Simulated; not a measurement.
## Run report: CdSe, single-point calculation

System: CdSe (8 atoms in the cell).
Method: DFT, revPBE, dispersion d3bj, plane waves, PAW, no spin polarisation.

The structure was made by a generator, so it may or may not be a known phase.

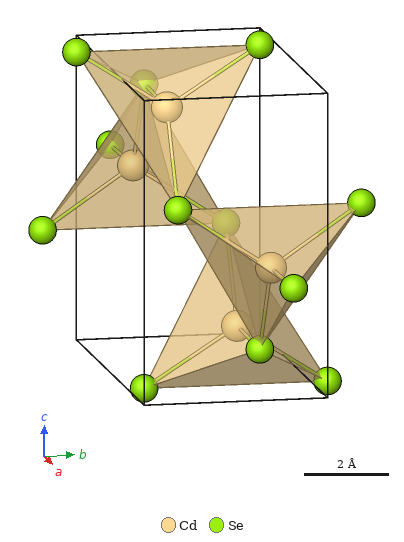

The structure as given in the input (polyhedral view of the cell of the calculation, seen slightly off an axis; polyhedra are completed across the faces of the cell).

Input:
```yaml
crystal:
  lattice:
    - [8.1698834779, 0.0, 0.0]
    - [0.0, 4.5061197332, 0.0]
    - [0.0, 0.0, 7.477676277]
  atoms:
    - { symbol: Cd, position: [0.1591935191, 0.25, 0.6010231542] }
    - { symbol: Cd, position: [0.3408064809, 0.75, 0.1010231542] }
    - { symbol: Cd, position: [0.6591935191, 0.25, 0.8989768458] }
    - { symbol: Cd, position: [0.8408064809, 0.75, 0.3989768458] }
    - { symbol: Se, position: [0.8224663451, 0.25, 0.5960821577] }
    - { symbol: Se, position: [0.6775336549, 0.75, 0.0960821577] }
    - { symbol: Se, position: [0.3224663451, 0.25, 0.9039178423] }
    - { symbol: Se, position: [0.1775336549, 0.75, 0.4039178423] }
kpoints:
  mp_grid: { grid: [4, 6, 4] }
hamiltonian:
  xc: revpbe
  dispersion: d3bj
scf:
  occupations: { method: fermi_dirac, width: 0.025 }
output:
  forces: true
  eigenvalues: true
  stress: true
```

Hardware: 1 thread of AMD EPYC (Zen 4), 16 GiB of memory available, shared host.

Run as:
```bash
dft run input.yaml --threads 1 --pin off --max-ram 2560MiB --backend cpu --events-out ev --progress --plain --runs-dir out
```

Output:
```
Engine: dft, x86_64-unknown-linux-gnu
Pseudopotentials: kind: paw
Pseudopotential: Cd, paw, valence charge 20, recommended cutoff 420 eV (normal), Cd.paw
Pseudopotential: Se, paw, valence charge 16, recommended cutoff 420 eV (normal), Se.paw
Functional definition: revPBE
  parameter kappa = 1.245
  parameter beta = 0.06672455060314922
  exchange = pbe_x(kappa = kappa, mu = beta*pi^2/3)
  correlation = pbe_c(beta = beta)
Crystal: 8 atoms, lattice volume = 275.287 Å³
Basis set: ecut = 420 eV, 5401 PW (Γ), exchange–correlation on 120×64×100 points (8 copies of the dense FFT grid, shifted against one another)
Bands: 87, of which v1, the nominal top of the filled ones, is band 72 counted from 1 (71 counted from 0)
Symmetry: 8 space group operations
Space group: Pnma (ITA 62), of the structure as read, at distance tolerance 6.5e-5 Å
k-points: 36 of 96
Non-local potential: Cd, projectors of the file, l = 0: 3, l = 1: 2, l = 2: 2, l = 3: 1
Non-local potential: Se, projectors of the file, l = 0: 2, l = 1: 2, l = 2: 3, l = 3: 1
PAW form: soft (Blöchl's): semilocal exchange-correlation on the pseudo side does not see the compensation charge
PAW frozen core: Cd, regenerated for the run's functional, and the local potential with it (the file was generated under x = pbe(κ = 0.804, μ = 0.2195149727645171), c = pbe(β = 0.06672455060314922))
PAW frozen core: Se, regenerated for the run's functional, and the local potential with it (the file was generated under x = pbe(κ = 0.804, μ = 0.2195149727645171), c = pbe(β = 0.06672455060314922))
PAW one-centre angular grid: Cd, 590 points (default); XC on 64 Gauss nodes
PAW one-centre angular grid: Se, 590 points (default); XC on 64 Gauss nodes
Initial density: superposition of atomic densities (neutral atoms: chi_scale 0, normalization atom), corrected by the library's trained network
Initial wavefunctions: pseudopotential atomic-orbital guess
Functional: x = revpbe(κ = 1.245, μ = 0.2195149727645171), c = pbe(β = 0.06672455060314922)
SCF iter   1: F=—  HF=-54943.408566 eV  |F-HF|=—  |Δ(HF+E_count)|=         —  Δρ=1.95e-3  dr2=8.87e-3  ethr=1.77e-3  ⟨swp⟩=6.0  Hψ=11194  notcnv=0  defer=10
preconditioner: auto → Resta (q_TF=auto, 2.449 Å⁻¹)  ε∞=3.6  [insulator: Δε(μ)=0.873 eV  Ē_g=11.702 eV  σ=0.025 eV  W_gap=1.00  n_scr=68 (ndim 8)  ℏωp=19.0 eV  f_vac=0.312  D(μ)=0.00/eV (n_scr^D=0)  ε∞_Penn≈3.6]
SCF iter   2: F=—  HF=-54943.409345 eV  |F-HF|=—  |Δ(HF+E_count)|=   7.79e-4  Δρ=7.38e-4  dr2=1.34e-3  ethr=6.16e-6  ⟨swp⟩=2.0  Hψ=5114  notcnv=0  defer=350
SCF iter   3: F=—  HF=-54943.409908 eV  |F-HF|=—  |Δ(HF+E_count)|=   5.63e-4  Δρ=3.25e-4  dr2=4.06e-4  ethr=9.32e-7  ⟨swp⟩=2.0  Hψ=3208  notcnv=0  defer=207
automatic band count: iteration 3 solves 83 bands in place of 87: the levels show a gap, and the empty bands left out lie too high to hold charge; the band table lists the bands solved (type scf.n_extra_bands for more)
SCF iter   4: F=—  HF=-54943.410149 eV  |F-HF|=—  |Δ(HF+E_count)|=   2.41e-4  Δρ=6.66e-5  dr2=2.63e-5  ethr=2.82e-7  ⟨swp⟩=2.0  Hψ=4078  notcnv=0  defer=207
SCF iter   5: F=—  HF=-54943.410008 eV  |F-HF|=—  |Δ(HF+E_count)|=   1.41e-4  Δρ=3.66e-5  dr2=6.96e-6  ethr=1.82e-8  ⟨swp⟩=2.0  Hψ=4792  notcnv=0  defer=207
SCF iter   6: F=—  HF=-54943.410015 eV  |F-HF|=—  |Δ(HF+E_count)|=   6.50e-6  Δρ=1.49e-5  dr2=1.10e-6  ethr=4.83e-9  ⟨swp⟩=2.0  Hψ=4792  notcnv=0  defer=207
SCF iter   7: F=-54943.410018 eV  HF=-54943.410018 eV  |F-HF|=2.58e-7  |Δ(HF+E_count)|=   3.07e-6  Δρ=4.47e-6  dr2=6.67e-8  ethr=6.94e-11  ⟨swp⟩=7.6  Hψ=13655  notcnv=0
SCF 1 converged in 7 iterations: F = -54943.410018 eV  dr2 = 6.67e-8
  greatest PAW one-centre occupation: 1.000 electrons in one spin orbital (limit 2), on the Cd atom at site 3 (counted from 0), in its partial waves of l = 0
SCF converged after 7 iterations
Free energy (F): -54943.410018 eV
Harris-Foulkes:  -54943.410018 eV  (|F-HF|=2.58e-7)
Internal energy: -54943.410018 eV  (E = F + TS)
E sigma→0 (E₀):  -54943.410018 eV
Fermi energy:    5.527593 eV
--- Per-component energies (eV) ---
  E_band       = -3872.629649
  E_kinetic    = 2491.309075
  E_local      = -29670.193052  (includes V_loc(G=0)·N_el)
  E_nonlocal   = -2256.303138
  E_hartree    = 14059.641730
  E_xc         = -1123.631233
  E_vxc        = -1276.233561  (∫ρ·V_xc dr)
  E_paw        = -24018.749433  (= ΣΔE_a)
  E_vpaw       = -1280.495767  (= ΣTr[D̂ρ^β])
  E_aug_tail   = -0.002325  (compensation charges beyond the density's cutoff)
  E_ewald      = -14420.558340
  E_disp       = -3.811662  (pairwise vdW)
  E_core_change = -1.111640  (= ΣΔE_core)
  E_smearing   = -0.000000  (= −TS)
  E_closure    = 0.000000  (closes the sum)
  Σ components = -54943.410018   (vs F -54943.410018, Δ=0.00e0)
--- Forces (eV/Å), atoms counted from 1 ---
  atom   1  Cd     0.03821320     0.00000000     0.02452973
  atom   2  Cd    -0.03821320     0.00000000     0.02452973
  atom   3  Cd     0.03821320     0.00000000    -0.02452973
  atom   4  Cd    -0.03821320     0.00000000    -0.02452973
  atom   5  Se    -0.04305340     0.00000000     0.01289962
  atom   6  Se     0.04305340     0.00000000     0.01289962
  atom   7  Se    -0.04305340     0.00000000    -0.01289962
  atom   8  Se     0.04305340     0.00000000    -0.01289962
  max |Σ_I F_I| component: 1.39e-17 eV/Å
--- Stress (GPa, compression-positive) ---
       -1.386678       0.000000       0.000000
        0.000000      -1.496202       0.000000
        0.000000       0.000000      -1.338666
  P = ⅓ Tr σ = -1.4072 GPa (-14.072 kbar)
--- Band table (eV; the first three rows and the last of 36) ---
  k-point 0: bands = ["-96.4288", "-96.4288", "-96.4287", "-96.4287", "-57.5085", "-57.5085", "-57.5084", "-57.5084", "-57.4984", "-57.4984", "-57.4980", "-57.4980", "-57.4922", "-57.4922", "-57.4914", "-57.4914", "-41.3035", "-41.3034", "-41.3034", "-41.3034", "-41.3006", "-41.3006", "-41.3004", "-41.3004", "-41.2722", "-41.2722", "-41.2721", "-41.2721", "-41.2533", "-41.2533", "-41.2532", "-41.2532", "-41.2491", "-41.2491", "-41.2491", "-41.2491", "-7.0574", "-6.7635", "-6.7099", "-6.6039", "-2.7067", "-2.6579", "-2.6015", "-2.5664", "-2.5595", "-2.5495", "-2.5097", "-2.4879", "-2.4818", "-2.4069", "-2.3688", "-2.3615", "-2.3348", "-2.3201", "-2.3176", "-2.2483", "-2.2389", "-2.2244", "-2.0704", "-1.9648", "1.2107", "1.5542", "2.8320", "2.8647", "3.1510", "3.3984", "4.2685", "4.3963", "4.8223", "4.8732", "4.9142", "5.0864", "5.9620", "7.6954", "8.2883", "8.9971", "9.8893", "10.0600", "11.0546", "11.0603", "11.1658", "11.2475", "11.9093"]
  k-point 1: bands = ["-96.4288", "-96.4288", "-96.4287", "-96.4287", "-57.5085", "-57.5085", "-57.5084", "-57.5084", "-57.4984", "-57.4984", "-57.4980", "-57.4980", "-57.4922", "-57.4922", "-57.4914", "-57.4914", "-41.3035", "-41.3034", "-41.3034", "-41.3034", "-41.3006", "-41.3006", "-41.3004", "-41.3004", "-41.2722", "-41.2722", "-41.2721", "-41.2721", "-41.2533", "-41.2533", "-41.2532", "-41.2532", "-41.2491", "-41.2491", "-41.2491", "-41.2491", "-7.0194", "-6.8145", "-6.6907", "-6.6129", "-2.6871", "-2.6399", "-2.5888", "-2.5829", "-2.5563", "-2.5441", "-2.5388", "-2.4945", "-2.4800", "-2.4223", "-2.3670", "-2.3619", "-2.3510", "-2.3312", "-2.3080", "-2.2468", "-2.2426", "-2.2402", "-2.0485", "-1.9684", "1.1755", "2.0259", "2.0767", "3.3326", "3.5232", "3.5887", "4.0722", "4.2206", "4.3783", "4.5446", "4.7605", "4.9572", "6.8649", "7.9242", "8.2736", "8.8536", "9.7576", "9.8687", "10.9830", "11.1628", "11.2135", "11.7064", "11.7109"]
  k-point 2: bands = ["-96.4288", "-96.4288", "-96.4287", "-96.4287", "-57.5085", "-57.5085", "-57.5084", "-57.5084", "-57.4984", "-57.4984", "-57.4980", "-57.4980", "-57.4922", "-57.4922", "-57.4914", "-57.4914", "-41.3034", "-41.3034", "-41.3034", "-41.3034", "-41.3006", "-41.3006", "-41.3004", "-41.3004", "-41.2722", "-41.2722", "-41.2721", "-41.2721", "-41.2533", "-41.2533", "-41.2532", "-41.2532", "-41.2491", "-41.2491", "-41.2491", "-41.2491", "-6.9226", "-6.9226", "-6.6476", "-6.6476", "-2.6363", "-2.6363", "-2.5932", "-2.5932", "-2.5530", "-2.5530", "-2.5375", "-2.5375", "-2.4526", "-2.4526", "-2.3635", "-2.3635", "-2.3505", "-2.3505", "-2.2806", "-2.2806", "-2.2434", "-2.2434", "-2.0013", "-2.0013", "1.4683", "1.4683", "2.9343", "2.9343", "3.7747", "3.7747", "3.8481", "3.8481", "4.4350", "4.4350", "4.6573", "4.6573", "7.9459", "7.9459", "8.3574", "8.3574", "9.6585", "9.6585", "11.0006", "11.0006", "11.5108", "11.5108", "11.7661"]
  k-point 35: bands = ["-96.4288", "-96.4288", "-96.4288", "-96.4288", "-57.5084", "-57.5084", "-57.5084", "-57.5084", "-57.4983", "-57.4983", "-57.4983", "-57.4983", "-57.4918", "-57.4918", "-57.4918", "-57.4918", "-41.3034", "-41.3034", "-41.3034", "-41.3034", "-41.3005", "-41.3005", "-41.3005", "-41.3005", "-41.2721", "-41.2721", "-41.2721", "-41.2721", "-41.2533", "-41.2533", "-41.2533", "-41.2533", "-41.2491", "-41.2491", "-41.2491", "-41.2491", "-6.6904", "-6.6904", "-6.6904", "-6.6904", "-2.5640", "-2.5640", "-2.5640", "-2.5640", "-2.4480", "-2.4480", "-2.4480", "-2.4480", "-2.3966", "-2.3966", "-2.3966", "-2.3966", "-2.3032", "-2.3032", "-2.3032", "-2.3032", "-2.0541", "-2.0541", "-2.0541", "-2.0541", "1.3412", "1.3412", "1.3412", "1.3412", "3.7559", "3.7559", "3.7559", "3.7559", "4.1207", "4.1207", "4.1207", "4.1207", "8.3643", "8.3643", "8.3643", "8.3643", "10.5551", "10.5551", "10.5551", "10.5551", "11.9099", "11.9099", "11.9099"]
```

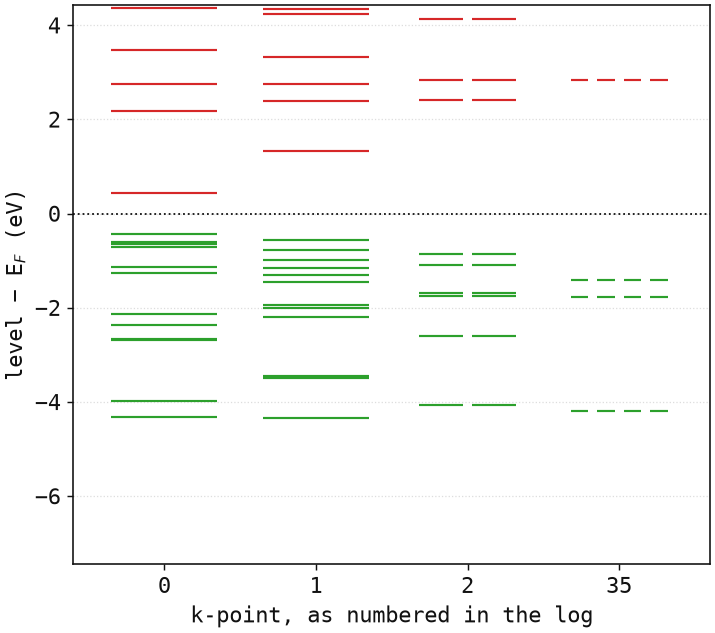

Kohn–Sham levels near the Fermi level (dotted) at the few k-points that the log prints; levels within 0.02 eV of each other stand side by side. Among these points the highest filled and lowest empty levels are 0.88 eV apart, which is the gap on the mesh.

Summary:

| quantity | value |
| --- | --- |
| outcome | converged |
| space group (tolerance 0.01 Å) | Pnma (62) |
| electrons treated | 144 |
| free energy | −54943.4100 eV |
| Fermi energy | 5.528 eV |
| gap on the k-point mesh | 0.88 eV |
| pressure | −1.41 GPa |
| largest force (length of the vector) | 0.045 eV/Å |
| wall time | 19 s |
| peak memory | 0.99 GiB |

Notes:

Settings chosen away from the usual ones: scf.occupations.method set to fermi_dirac (from gaussian); scf.occupations.width set to 0.025 (from 0.02); hamiltonian.xc set to revpbe (from pbe); hamiltonian.dispersion set to d3bj; basis.ecutwfc removed.
